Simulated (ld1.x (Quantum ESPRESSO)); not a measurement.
# A TM potential for Ta, from input to tests

Aim: build the potential from the settings below, then test how well it stands in for the atom: other configurations, scattering, ghost states and the plane-wave cutoff that it needs.

The numbers are computed with ld1.x (Quantum ESPRESSO) 7.5 (PBE, scalar-relativistic, spin-unpolarised reference atom).

## Step 1: The design

Typed settings, in words:

- element: tantalum (Ta, Z = 73)
- type: norm-conserving Troullier–Martins (Kleinman–Bylander form)
- frozen core: [Xe] 4f14
- valence charge: 5
- reference configuration: 5d3 6s2 6p0
- partial waves: 6s (bound): rc 2.50 bohr; 6p (bound, empty): rc 3.95 bohr; 5d (bound): rc 2.55 bohr
- local potential: the d channel
- core correction: a·sin(br)/r model core, default radius (core density twice the valence density)

The nodes and maxima of the atom's own shells, from an earlier all-electron run, set the scale for the radii.

All-electron outer shells of the reference configuration (PBE, scalar-relativistic, ld1.x):

| shell | level (eV) | outermost node (bohr) | outermost maximum (bohr) |
| --- | --- | --- | --- |
| 5p | -39.40 | 0.58 | 1.13 |
| 4f | -24.70 | – | 0.44 |
| 6s | -5.44 | 1.32 | 2.78 |
| 5d | -3.59 | 0.65 | 1.58 |
| 6p | -1.39 | 1.60 | 3.89 |

## Step 2: The generation run

Ta.in

```
 &input
   title='Ta', zed=73., rel=1, dft='PBE', iswitch=3,
   config='[Xe] 4f14 5d3 6s2 6p0',
   nld=3, rlderiv=4.30, eminld=-2.0, emaxld=5.0, deld=0.02
 /
 &inputp
   pseudotype=2, tm=.true., lloc=2,
   nlcc=.true.,
   file_pseudopw='Ta.UPF', file_wfcaegen='ae.wfc', file_wfcncgen='nc.wfc', file_beta='beta', file_chi='chi'
 /
3
6S  1  0   2.00   0.00  2.50  2.50  0.0
6P  2  1   0.00   0.00  3.95  3.95  0.0
5D  3  2   3.00   0.00  2.55  2.55  0.0
 &test
   configts(1)='5d3 6s2 6p0'
 /
```

Run with:

```console
$ ld1.x < Ta.in > Ta.out
```

Output in Ta.out (without the banner and most projector matrices):

```text
     Program LD1 v.7.5
     --------------------------- All-electron run ----------------------------

     Ta
     scalar relativistic calculation

     atomic number is 73.00
     dft =PBE   lsd =0 sic =0 latt =0  beta=0.20 tr2=1.0E-14
     Exchange-correlation= PBE
                           (   1   4   3   4   0   0   0)
     mesh =1273 r(mesh) = 100.43799 a.u. xmin = -7.00 dx = 0.01250
     1 Ry =  13.60569312 eV, c = 137.03599908

     n l     nl                  e(Ry)          e(Ha)          e(eV)
     1 0     1S 1( 2.00)     -4951.7605     -2475.8802    -67372.1337
     2 0     2S 1( 2.00)      -850.7551      -425.3776    -11575.1131
     2 1     2P 1( 6.00)      -745.4767      -372.7383    -10142.7271
     3 0     3S 1( 2.00)      -194.8940       -97.4470     -2651.6676
     3 1     3P 1( 6.00)      -163.5864       -81.7932     -2225.7059
     4 0     4S 1( 2.00)       -39.7359       -19.8680      -540.6347
     4 1     4P 1( 6.00)       -29.4680       -14.7340      -400.9329
     3 2     3D 1(10.00)      -127.0809       -63.5405     -1729.0238
     5 0     5S 1( 2.00)        -5.3656        -2.6828       -73.0021
     5 1     5P 1( 6.00)        -2.8957        -1.4479       -39.3986
     4 2     4D 1(10.00)       -16.3309        -8.1655      -222.1936
     4 3     4F 1(14.00)        -1.8157        -0.9079       -24.7045
     5 2     5D 1( 3.00)        -0.2639        -0.1320        -3.5906
     6 0     6S 1( 2.00)        -0.4000        -0.2000        -5.4422
     6 1     6P 1( 0.00)        -0.1023        -0.0511        -1.3912

     final scf error:  1.8E-15 reached in  29 iterations

     Etot =  -31209.127620 Ry,  -15604.563810 Ha, -424621.813034 eV

     Ekin =   34296.311234 Ry,   17148.155617 Ha,  466625.085903 eV
     Encl =  -77083.937461 Ry,  -38541.968731 Ha,-1048780.397810 eV
     Eh   =   12208.679052 Ry,    6104.339526 Ha,  166107.540615 eV
     Exc  =    -630.180445 Ry,    -315.090222 Ha,   -8574.041741 eV

     normalization and overlap integrals

     s(1S/1S) =  1.000000  <r> =   0.0187  <r2> =    0.0005  r(max) =   0.0116
     s(2S/2S) =  1.000000  <r> =   0.0789  <r2> =    0.0074  r(max) =   0.0670
     s(2P/2P) =  1.000000  <r> =   0.0706  <r2> =    0.0061  r(max) =   0.0549
     s(3S/3S) =  1.000000  <r> =   0.2048  <r2> =    0.0479  r(max) =   0.1891
     s(3P/3P) =  1.000000  <r> =   0.2049  <r2> =    0.0487  r(max) =   0.1868
     s(4S/4S) =  1.000000  <r> =   0.4587  <r2> =    0.2376  r(max) =   0.4262
     s(4P/4P) =  1.000000  <r> =   0.4877  <r2> =    0.2706  r(max) =   0.4480
     s(3D/3D) =  1.000000  <r> =   0.1856  <r2> =    0.0404  r(max) =   0.1529
     s(5S/5S) =  1.000000  <r> =   1.1000  <r2> =    1.3609  r(max) =   0.9847
     s(5P/5P) =  1.000000  <r> =   1.2940  <r2> =    1.9028  r(max) =   1.1298
     s(4D/4D) =  1.000000  <r> =   0.5231  <r2> =    0.3173  r(max) =   0.4593
     s(4F/4F) =  1.000000  <r> =   0.6395  <r2> =    0.5210  r(max) =   0.4424
     s(5D/5D) =  1.000000  <r> =   2.2575  <r2> =    6.3202  r(max) =   1.5833
     s(6S/6S) =  1.000000  <r> =   3.2994  <r2> =   12.4368  r(max) =   2.7789
     s(6P/6P) =  1.000000  <r> =   4.9596  <r2> =   28.8401  r(max) =   3.8944

     ------------------------ End of All-electron run ------------------------

     --------------------- Generating NC pseudopotential ---------------------

      Generating local pot.: lloc=2, matching radius rcloc =   2.5500

      Computing core charge for nlcc:

       r > 1.75 : true rho core
       r < 1.75 : rho core = a sin(br)/r    a=   4.29  b=   1.53

      Integrated core pseudo-charge :   6.36

      Wfc   6S  rcut= 2.483  Using Troullier-Martins method

      Wfc   6P  rcut= 3.993  Using Troullier-Martins method

     ------------------- End of pseudopotential generation -------------------

     [... the all-electron block is printed once more ...]


     Computing logarithmic derivative in   4.27725
     Computing logarithmic derivative in   4.27725
     Computing the partial wave expansion
     R is outside the sphere for l=    0 j= 0.00
     R is outside the sphere for l=    1 j= 0.00
       no projector for channel:   2

     ---------------------- Testing the pseudopotential ----------------------

     Ta
     scalar relativistic calculation

     atomic number is 73.00   valence charge is  5.00
     dft =PBE   lsd =0 sic =0 latt =0  beta=0.20 tr2=1.0E-14
     mesh =1273 r(mesh) = 100.43799 xmin = -7.00 dx = 0.01250

     n l     nl             e AE (Ry)        e PS (Ry)    De AE-PS (Ry)
     3 2     5D   1( 3.00)       -0.26390       -0.26390        0.00000
     1 0     6S   1( 2.00)       -0.40000       -0.40000        0.00000
     2 1     6P   1( 0.00)       -0.10225       -0.10225        0.00000

     eps = 5.4E-15  iter = 16

     Etot =  -31209.127620 Ry,  -15604.563810 Ha, -424621.813034 eV
     Etotps =   -16.036901 Ry,      -8.018451 Ha,    -218.193154 eV

     Ekin =       8.540618 Ry,       4.270309 Ha,     116.201025 eV
     Encl =     -23.947715 Ry,     -11.973857 Ha,    -325.825257 eV
     Ehrt =       8.485754 Ry,       4.242877 Ha,     115.454563 eV
     Ecxc =      -9.917520 Ry,      -4.958760 Ha,    -134.934736 eV
     (Ecc =      -6.371987 Ry,      -3.185994 Ha,     -86.695304 eV)
     Epseu=       0.801962 Ry,       0.400981 Ha,      10.911251 eV

     ---------------------- End of pseudopotential test ----------------------
```

Run time: 2.2 s. Hardware: 1 thread, shared host. This counts the later configuration tests of the new file too.

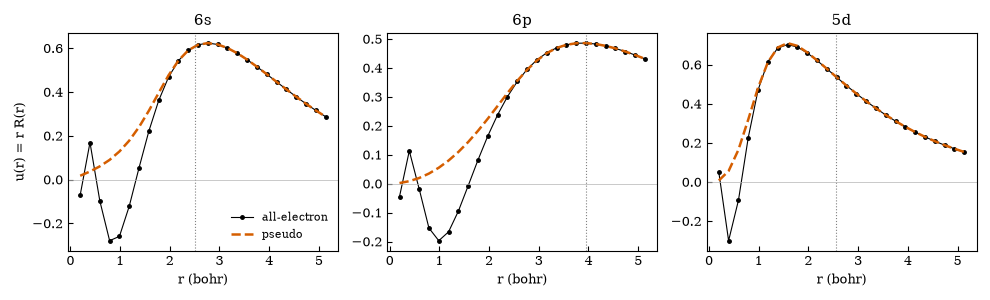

Bound waves of the atom and their pseudo partners (6s, 6p, 5d), with the matching radii dotted. The curves join 26 sampled radii, too few to resolve the innermost nodes.

(Continued in part 2 of 2.)
